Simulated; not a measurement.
**Geometry relaxation of BNH4ClF**

The run: geometry relaxation of BNH4ClF. Method and program: RKS PBE/def2-SVP.

The input holds or restrains some coordinates. It belongs to a series of runs on one base structure; here: pulled along the bonds that form and break, towards end B. Figures and captions count atoms from 1; the log counts them from 0 in places.

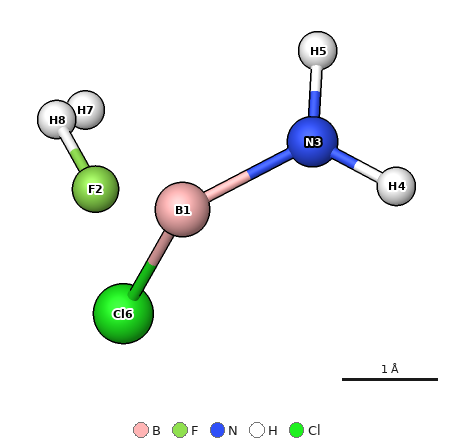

*The starting structure (ball-and-stick view, seen at a tilt; atoms are numbered from 1 in the order of the input).*

Key numbers

```csv
quantity,value
outcome,converged under the restraints of the input
total energy,−17454.6717 eV
mean-field energy,−17454.6717 eV
"largest force (length of the vector) at the end, held atoms and coordinates included",0.552 eV/Å
hardware,"2 threads of AMD EPYC (Zen 3), 32 GiB of memory available, shared host"
wall time,15 s (CPU time 28 s)
peak memory,0.16 GiB
```

Input
```yaml
crystal:
  periodic: [false, false, false]
  atoms:
    - { symbol: B, position_ang: [0.0, 0.0, 0.0] }
    - { symbol: F, position_ang: [0.0, 0.0, 1.67] }
    - { symbol: "N", position_ang: [1.3423, 0.0, -0.775] }
    - { symbol: H, position_ang: [1.8089, -0.9179, -1.0268] }
    - { symbol: H, position_ang: [1.7937, 0.9179, -1.0532] }
    - { symbol: Cl, position_ang: [-1.6108, 0.0, -0.93] }
    - { symbol: H, position_ang: [-0.1864, 1.4017, 0.4698] }
    - { symbol: H, position_ang: [-0.1469, 1.1046, 1.3144] }
basis:
  gaussian: { orbitals: def2-SVP }
hamiltonian:
  xc: pbe
relax:
  f_tol: 0.15
  max_steps: 25
  restrain:
    - { distance: [0, 6], at: 1.19, k: 30.0 }
    - { distance: [7, 1], at: 0.92, k: 30.0 }
    - { distance: [0, 1], at: 2.52, k: 30.0 }
    - { distance: [7, 6], at: 1.86, k: 30.0 }
```

Command:
```bash
dft run input.yaml --threads 2 --pin off --max-ram 3072MiB --backend cpu --events-out ev --progress --plain --runs-dir out
```

Log
```
The last accepted step is kept in [file] (removed where the run ends without a failure and the disk answers)
Engine: dft, x86_64-unknown-linux-gnu
Functional definition: PBE
  parameter kappa = 0.804
  parameter beta = 0.06672455060314922
  exchange = pbe_x(kappa = kappa, mu = beta*pi^2/3)
  correlation = pbe_c(beta = beta)
901 factors; their error is unknown
mean field evaluation 1: about -17445.1616 eV, gradient 5.9e1 eV
mean field evaluation 2: about -17397.0354 eV, gradient 1.2e2 eV
mean field evaluation 4: about -17451.5735 eV, gradient 1.5e1 eV
mean field evaluation 8: about -17452.0254 eV, gradient 1.7e-1 eV
mean field evaluation 16: about -17451.9769 eV, gradient 2.3e-4 eV
mean field -17451.97691083 eV, -641.3483220983 hartree, gradient 5.7e-5 eV, S^2 0.000000; 0 other end points of the search recorded, 0 dependent functions left out
the calculation of the forces begins
reference -17451.97694086 eV, -641.3483232017 hartree; 21, 21 occupied and 59, 59 virtual orbitals, 901 factors
relax step   1: F+E_penalty+E_count = -17451.97691083 eV  Δ(F+E_penalty+E_count) = +0.000e0 eV  max|allowed force component| = 3.701e0 eV/Å  E_restraint = 27.05663240 eV  max|allowed force component, restraints' pulls added| = 3.189e1 eV/Å  Δτ_max = 0.0000 Å  (27 SCF iters, accepted)
  distance B 0 - H 6 = 1.4900 Å
  distance H 7 - F 1 = 1.1697 Å
  distance B 0 - F 1 = 1.6700 Å
  distance H 7 - H 6 = 0.8962 Å
these checks for a lower state are left out or cut short: starts, cluster_reference, orbital_swaps, neighbouring_geometries, increment
901 factors; their error is unknown
mean field -17452.70619921 eV, -641.3751229518 hartree, gradient 1.6e-5 eV, S^2 0.000000; 0 other end points of the search recorded, 0 dependent functions left out
[... from here on the field's lines of each further geometry are left out, up to the last ...]
relax step   2: F+E_penalty+E_count = -17452.70619921 eV  Δ(F+E_penalty+E_count) = -7.293e-1 eV  max|allowed force component| = 3.891e0 eV/Å  E_restraint = 11.71318893 eV  max|allowed force component, restraints' pulls added| = 1.869e1 eV/Å  Δτ_max = 0.1965 Å  (35 SCF iters, accepted)
relax step   3: F+E_penalty+E_count = -17453.55022342 eV  Δ(F+E_penalty+E_count) = -8.440e-1 eV  max|allowed force component| = 2.607e0 eV/Å  E_restraint = 2.59937252 eV  max|allowed force component, restraints' pulls added| = 9.202e0 eV/Å  Δτ_max = 0.1949 Å  (35 SCF iters, accepted)
relax step   4: F+E_penalty+E_count = -17454.03211308 eV  Δ(F+E_penalty+E_count) = -4.819e-1 eV  max|allowed force component| = 1.766e0 eV/Å  E_restraint = 0.05209140 eV  max|allowed force component, restraints' pulls added| = 2.200e0 eV/Å  Δτ_max = 0.1945 Å  (32 SCF iters, accepted)
relax step   5: F+E_penalty+E_count = -17454.43651250 eV  Δ(F+E_penalty+E_count) = -4.044e-1 eV  max|allowed force component| = 1.115e0 eV/Å  E_restraint = 0.01211561 eV  max|allowed force component, restraints' pulls added| = 1.115e0 eV/Å  Δτ_max = 0.1947 Å  (32 SCF iters, accepted)
relax step   6: F+E_penalty+E_count = -17454.54751466 eV  Δ(F+E_penalty+E_count) = -1.110e-1 eV  max|allowed force component| = 1.588e0 eV/Å  E_restraint = 0.01249322 eV  max|allowed force component, restraints' pulls added| = 1.588e0 eV/Å  Δτ_max = 0.1981 Å  (29 SCF iters, accepted)
relax step   7: F+E_penalty+E_count = -17454.61783237 eV  Δ(F+E_penalty+E_count) = -7.032e-2 eV  max|allowed force component| = 8.596e-1 eV/Å  E_restraint = 0.00673465 eV  max|allowed force component, restraints' pulls added| = 8.596e-1 eV/Å  Δτ_max = 0.0927 Å  (28 SCF iters, accepted)
relax step   8: F+E_penalty+E_count = -17454.60572300 eV  Δ(F+E_penalty+E_count) = +1.211e-2 eV  max|allowed force component| = 1.965e0 eV/Å  E_restraint = 0.08101133 eV  max|allowed force component, restraints' pulls added| = 3.885e0 eV/Å  Δτ_max = 0.1967 Å  (33 SCF iters, rejected (line search))
relax step   9: F+E_penalty+E_count = -17454.66361327 eV  Δ(F+E_penalty+E_count) = -4.578e-2 eV  max|allowed force component| = 4.187e-1 eV/Å  E_restraint = 0.00666641 eV  max|allowed force component, restraints' pulls added| = 2.755e-1 eV/Å  Δτ_max = 0.0983 Å  (29 SCF iters, accepted)
relax step  10: F+E_penalty+E_count = -17454.67094967 eV  Δ(F+E_penalty+E_count) = -7.336e-3 eV  max|allowed force component| = 4.725e-1 eV/Å  E_restraint = 0.00592304 eV  max|allowed force component, restraints' pulls added| = 1.730e-1 eV/Å  Δτ_max = 0.0809 Å  (27 SCF iters, accepted)
the calculation of the forces begins
reference -17454.67167631 eV, -641.4473529032 hartree; 21, 21 occupied and 59, 59 virtual orbitals, 901 factors
relax step  11: F+E_penalty+E_count = -17454.67164793 eV  Δ(F+E_penalty+E_count) = -6.983e-4 eV  max|allowed force component| = 4.117e-1 eV/Å  E_restraint = 0.00614300 eV  max|allowed force component, restraints' pulls added| = 9.945e-2 eV/Å  Δτ_max = 0.0211 Å  (27 SCF iters, accepted)
  distance B 0 - H 6 = 1.2031 Å
  distance H 7 - F 1 = 0.9315 Å
  distance B 0 - F 1 = 2.5298 Å
  distance H 7 - H 6 = 1.8569 Å
901 factors; their error is unknown
mean field evaluation 96: about -17446.5836 eV, gradient 6.4e1 eV
```

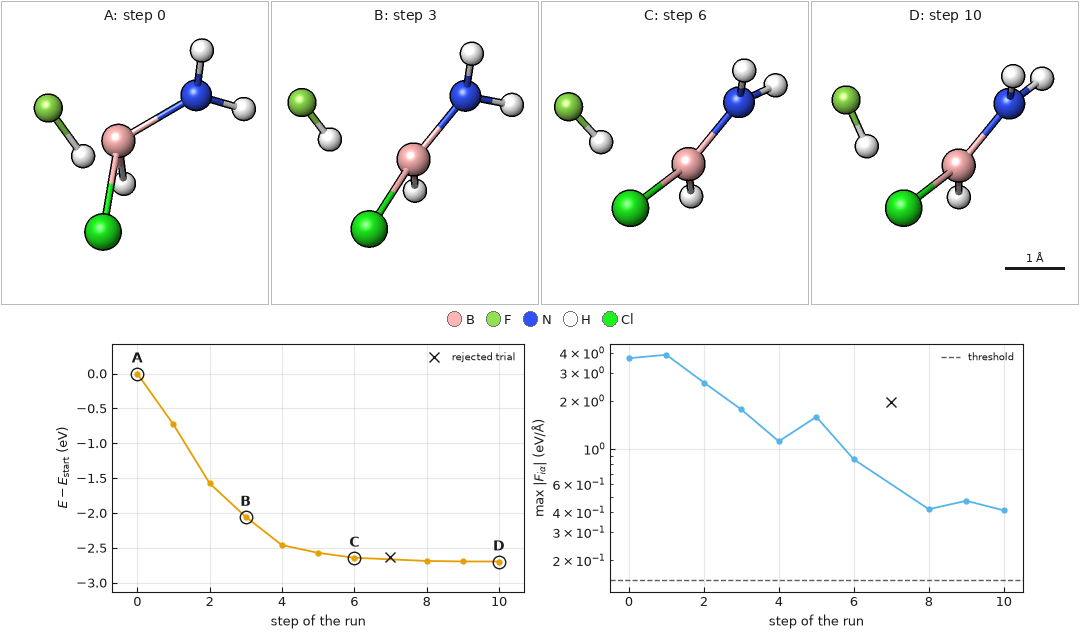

*Frames of the restrained relaxation (ball-and-stick view, seen at a tilt) above the curves, on which the letters mark them (the first geometry is step 0 here and step 1 in the log).*

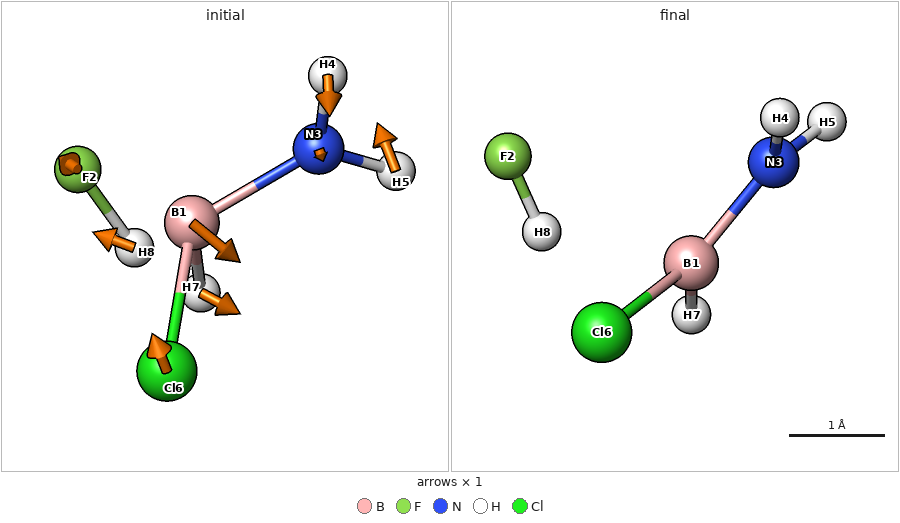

*Before (left) and after (right) the restrained relaxation, at one scale (ball-and-stick view, seen at a tilt). The orange arrows give the displacements, at true length.*

B1 moves most after the best rigid fit: 0.68 Å. Largest moves by element: B 0.68 Å, H 0.57 Å, Cl 0.50 Å, F 0.38 Å, N 0.15 Å. Among the contacts that change: B1–H7 1.490 → 1.203 Å, F2–H8 1.170 → 0.931 Å, B1–N3 1.550 → 1.391 Å, B1–Cl6 1.860 → 1.778 Å. Among the angles that change: Cl6–B1–H7 92.8° → 118.6°, N3–B1–H7 105.4° → 119.6°, H4–N3–H5 120.0° → 114.4°. Over 10 geometry steps the energy falls by 2.695 eV. The largest force component goes from 3.7 to 0.41 eV/Å. The line search rejected the trial step at point 7 (counted from 0) and went back. (Atoms are counted from 1 in the order of the input.)

```
mean field -17454.67164793 eV, -641.4473518602 hartree, gradient 1.9e-5 eV, S^2 0.000000; 1 other end points of the search recorded, 0 dependent functions left out
the calculation of the forces begins
reference -17454.67167631 eV, -641.4473529032 hartree; 21, 21 occupied and 59, 59 virtual orbitals, 901 factors
Total energy: -17454.67167631 eV, -641.4473529032 hartree
Atom 0 at    -0.001724     0.502345    -0.452655 Å, force    -0.008935    -0.247265    -0.388056 eV/Å
Atom 1 at     0.059693     0.077620     2.040529 Å, force     0.127315    -0.345646     0.411675 eV/Å
Atom 2 at     1.263070     0.089601    -0.859510 Å, force     0.099455    -0.065309    -0.061475 eV/Å
Atom 3 at     1.436002    -0.820444    -1.288288 Å, force     0.005166    -0.009572     0.004128 eV/Å
Atom 4 at     2.105001     0.635218    -0.676193 Å, force    -0.025742    -0.000888     0.000544 eV/Å
Atom 5 at    -1.446539    -0.469434    -0.812669 Å, force     0.004056    -0.005681    -0.012773 eV/Å
Atom 6 at    -0.147807     1.605321     0.005107 Å, force    -0.087601     0.340097     0.249445 eV/Å
Atom 7 at    -0.266896     0.886073     1.712879 Å, force    -0.113713     0.334263    -0.203488 eV/Å
Dipole moment:     0.463220     0.209065    -0.148972 e Å
```

Trajectory as extended XYZ (Å, eV, eV/Å), 11 frames, from step=1 to step=11
```
8
Properties=species:S:1:pos:R:3:forces:R:3 step=1 energy=-17451.97691
B     0.0000    0.0000    0.0000    1.6214   3.7008  -1.3553
F     0.0000    0.0000    1.6700    0.0817  -3.5401   0.7447
N     1.3423    0.0000   -0.7750   -1.7433  -0.8747   1.4712
H     1.8089   -0.9179   -1.0268   -0.5357   1.5975   0.1494
H     1.7937    0.9179   -1.0532   -0.5847  -1.5967   0.5557
Cl   -1.6108    0.0000   -0.9300    0.8433  -1.1404   0.9593
H    -0.1864    1.4017    0.4698    0.1745   1.4871  -1.8028
H    -0.1469    1.1046    1.3144    0.1428   0.3665  -0.7222
8
Properties=species:S:1:pos:R:3:forces:R:3 step=2 energy=-17452.70620
B     0.0038    0.0987   -0.1097    1.1951   3.8908  -1.3569
F    -0.0036   -0.0095    1.8130   -0.3380   0.7785  -0.2881
N     1.3392   -0.0016   -0.7724   -1.4118  -0.6968   1.0531
H     1.8023   -0.9062   -1.0249   -0.4563   1.1457  -0.0445
H     1.7914    0.9025   -1.0490   -0.2529  -1.2271   0.5232
Cl   -1.6162   -0.0140   -0.9314    0.2417  -1.4246   0.4502
H    -0.1829    1.4153    0.2738    0.6491  -0.5762  -0.0052
H    -0.1332    1.0212    1.4697    0.3732  -1.8902  -0.3319
8
Properties=species:S:1:pos:R:3:forces:R:3 step=3 energy=-17453.55022
B     0.0077    0.2162   -0.2651    0.4312   2.6066  -1.0062
F    -0.0141    0.0234    1.9511   -0.1402   0.1397   0.1502
N     1.3343   -0.0057   -0.7699   -0.6776  -0.4002   0.3528
H     1.7947   -0.8965   -1.0263   -0.4007   0.6741  -0.2287
H     1.7924    0.8860   -1.0422    0.1249  -0.8949   0.4954
Cl   -1.6261   -0.0414   -0.9352   -0.1525  -1.5280   0.0349
H    -0.1669    1.3986    0.1261    0.6926  -0.1086   0.2866
H    -0.1211    0.9256    1.6307    0.1223  -0.4887  -0.0850
8
Properties=species:S:1:pos:R:3:forces:R:3 step=4 energy=-17454.03211
B     0.0033    0.3431   -0.4124   -0.2161   0.3586  -0.6160
F    -0.0253    0.0238    2.0514    0.1440  -1.7660   0.7579
N     1.3235   -0.0083   -0.7755   -0.5417   0.1539   0.0002
H     1.7624   -0.8913   -1.0496   -0.3353   0.1957  -0.2945
H     1.8256    0.8578   -1.0140    0.4577  -0.5296   0.3952
Cl   -1.6396   -0.1396   -0.9381    0.3853  -0.9165   0.1110
H    -0.1239    1.4391    0.0404    0.2748   0.8423   0.3415
H    -0.1251    0.8818    1.7669   -0.1687   1.6615  -0.6954
8
Properties=species:S:1:pos:R:3:forces:R:3 step=5 energy=-17454.43651
B    -0.0102    0.4515   -0.4688   -0.0167  -0.4287  -0.1843
F    -0.0419   -0.0079    2.0238    0.0313  -0.5010   0.4101
N     1.2915    0.0043   -0.7844   -0.1549   1.1150  -0.1482
H     1.6522   -0.8954   -1.1159   -0.3186   0.2277  -0.1158
H     1.9282    0.8221   -0.8900   -0.0086  -0.9848   0.2827
Cl   -1.5858   -0.3027   -0.8464    0.4374  -0.2308   0.0446
H    -0.1057    1.5613    0.0094    0.0726   0.3296  -0.0378
H    -0.1275    0.8730    1.7414   -0.0425   0.4731  -0.2513
8
Properties=species:S:1:pos:R:3:forces:R:3 step=6 energy=-17454.54751
B    -0.0216    0.4628   -0.4454    0.4306  -0.3305  -0.5814
F    -0.0518    0.0243    2.0526    0.0219  -0.0027   0.2488
N     1.2515    0.0219   -0.8284    1.1369   1.5523   0.2568
H     1.5556   -0.8638   -1.2529   -0.2365   0.3405   0.1530
H     2.0012    0.7743   -0.7121   -0.9047  -1.5878  -0.2537
Cl   -1.5055   -0.3931   -0.8070   -0.3955  -0.3694  -0.0746
H    -0.1093    1.5904   -0.0326   -0.0322   0.3677   0.3283
H    -0.1193    0.8896    1.6949   -0.0205   0.0299  -0.0773
8
Properties=species:S:1:pos:R:3:forces:R:3 step=7 energy=-17454.61783
B     0.0161    0.4912   -0.4385   -0.3042  -0.5245  -0.5274
F    -0.1218    0.0175    2.0406    0.0916  -0.1790   0.3530
N     1.2678    0.0569   -0.8661    0.8345   0.8596   0.1980
H     1.5189   -0.8504   -1.2670   -0.1511   0.1385   0.0541
H     2.0554    0.7306   -0.7507   -0.4795  -0.8024  -0.1543
Cl   -1.4692   -0.4367   -0.7337    0.0094  -0.0795  -0.0739
H    -0.1106    1.6101   -0.0148    0.0459   0.3707   0.2800
H    -0.1559    0.8871    1.6993   -0.0466   0.2166  -0.1295
8
Properties=species:S:1:pos:R:3:forces:R:3 step=8 energy=-17454.60572 accepted=F
B     0.0080    0.4952   -0.4444   -0.3281  -0.3758  -0.4553
F     0.0713    0.0547    2.0460   -0.8384   1.9483  -0.4751
N     1.2640    0.0730   -0.8648    0.2079   0.1270   0.0224
H     1.4637   -0.8322   -1.2922   -0.0809   0.0090   0.0098
H     2.0885    0.6488   -0.6903    0.0265  -0.0789  -0.0109
Cl   -1.4611   -0.4546   -0.8201    0.1719   0.0758   0.0627
H    -0.1408    1.6039    0.0104   -0.0181   0.2593   0.2269
H    -0.2928    0.9176    1.7245    0.8593  -1.9646   0.6194
8
Properties=species:S:1:pos:R:3:forces:R:3 step=9 energy=-17454.66361
B    -0.0013    0.4918   -0.4494   -0.1133  -0.3163  -0.4187
F    -0.0264    0.0415    2.0389    0.0766  -0.2625   0.3679
N     1.2653    0.0762   -0.8512    0.2755   0.1462  -0.0138
H     1.4747   -0.8322   -1.2702   -0.0622   0.0617   0.0267
H     2.0817    0.6809   -0.7115   -0.1479  -0.2211  -0.0227
Cl   -1.4656   -0.4558   -0.7980    0.0748  -0.0263  -0.0211
H    -0.1406    1.6017   -0.0051   -0.0425   0.3538   0.2579
H    -0.1870    0.9022    1.7158   -0.0609   0.2645  -0.1761
8
Properties=species:S:1:pos:R:3:forces:R:3 step=10 energy=-17454.67095
B     0.0040    0.5047   -0.4488    0.1815  -0.3387  -0.4725
F     0.0389    0.0759    2.0432    0.1278  -0.3476   0.4024
N     1.2694    0.0896   -0.8714   -0.1730   0.0348   0.0625
H     1.4307   -0.8255   -1.2944    0.0330   0.0201   0.0021
H     2.1106    0.6343   -0.6896    0.0464  -0.0020  -0.0060
Cl   -1.4324   -0.4737   -0.8116   -0.0705  -0.0354  -0.0168
H    -0.1535    1.6039    0.0145   -0.0374   0.3398   0.2312
H    -0.2668    0.8971    1.7274   -0.1079   0.3290  -0.2029
8
Properties=species:S:1:pos:R:3:forces:R:3 step=11 energy=-17454.67165
B    -0.0017    0.5023   -0.4527   -0.0089  -0.2473  -0.3881
F     0.0597    0.0776    2.0405    0.1273  -0.3456   0.4117
N     1.2631    0.0896   -0.8595    0.0995  -0.0653  -0.0615
H     1.4360   -0.8204   -1.2883    0.0052  -0.0096   0.0041
H     2.1050    0.6352   -0.6762   -0.0257  -0.0009   0.0005
Cl   -1.4465   -0.4694   -0.8127    0.0041  -0.0057  -0.0128
H    -0.1478    1.6053    0.0051   -0.0876   0.3401   0.2494
H    -0.2669    0.8861    1.7129   -0.1137   0.3343  -0.2035
```
